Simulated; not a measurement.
## Run report: CH₃NSi, single-point calculation

System: CH₃NSi.
Method: r2SCAN/pcseg-1, RKS, dispersion D3(BJ)-ATM.

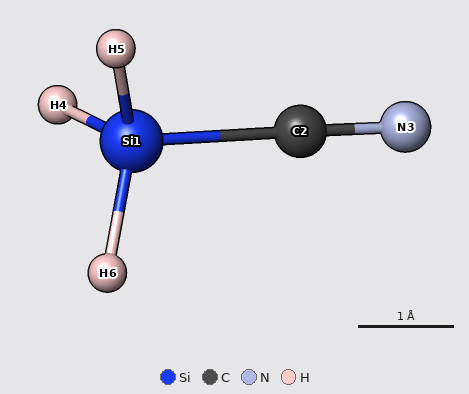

The input geometry (ball-and-stick view, seen at a tilt; atoms are numbered from 1 in the order of the input). Bond lengths as drawn: C–N 1.15 Å, C–Si 1.87 Å and H–Si 1.46 to 1.47 Å.

## Input file
```yaml
crystal:
  periodic: [false, false, false]
  atoms:
    - symbol: Si
      position_ang: [2.017450, -0.314930, -0.044320]
    - symbol: C
      position_ang: [1.042040, -0.363270, 1.550540]
    - symbol: N
      position_ang: [0.397350, -0.382780, 2.498480]
    - symbol: H
      position_ang: [3.403380, -0.544300, 0.380200]
    - symbol: H
      position_ang: [1.857130, 1.018850, -0.612300]
    - symbol: H
      position_ang: [1.538100, -1.411540, -0.877800]
basis:
  gaussian:
    orbitals: pcseg-1.json
hamiltonian:
  xc: r2scan
  dispersion: d3bjatm
```

Launch command:
```bash
dft run job.yaml --threads 1 --pin off --max-ram 2610MiB --events-out events.jsonl --progress --plain --runs-dir runs
```

## The program's output
```
Functional definition: r2SCAN
  name "r2SCAN"
  parameter k0 = 0.174
  parameter k1 = 0.065
  parameter a1 = 4.9479
  exchange = r2scan_x(k0 = k0, k1 = k1, a1 = a1)
  correlation = r2scan_c
701 factors; their error is unknown
mean field evaluation 1: about -10446.0206 eV, gradient 3.8e1 eV
mean field evaluation 2: about -10437.0513 eV, gradient 7.0e1 eV
mean field evaluation 4: about -10449.5416 eV, gradient 3.0e0 eV
mean field evaluation 8: about -10449.5749 eV, gradient 3.0e-2 eV
mean field evaluation 16: about -10449.5306 eV, gradient 2.8e-5 eV
mean field -10449.53058778 eV, -384.0131661547 hartree, gradient 2.8e-5 eV, S^2 0.000000; 0 other end points of the search recorded, 0 dependent functions left out
reference -10449.53059716 eV, -384.0131664992 hartree; 15, 15 occupied and 46, 46 virtual orbitals, 701 factors
Total energy: -10449.55678105 eV, -384.0141287395 hartree
```

## Summary

- outcome: converged
- total energy: −384.014129 hartree
- SCF energy: −384.013166 hartree
- dispersion energy: −0.000962 hartree
- basis functions: 61
- SCF solution under orbital rotations: stable
- hardware: 1 thread of Intel Xeon @ 2.50GHz (Skylake/Cascade Lake), 189 GiB of memory available, shared host
- wall time: 2.5 s
- peak memory: 0.11 GiB
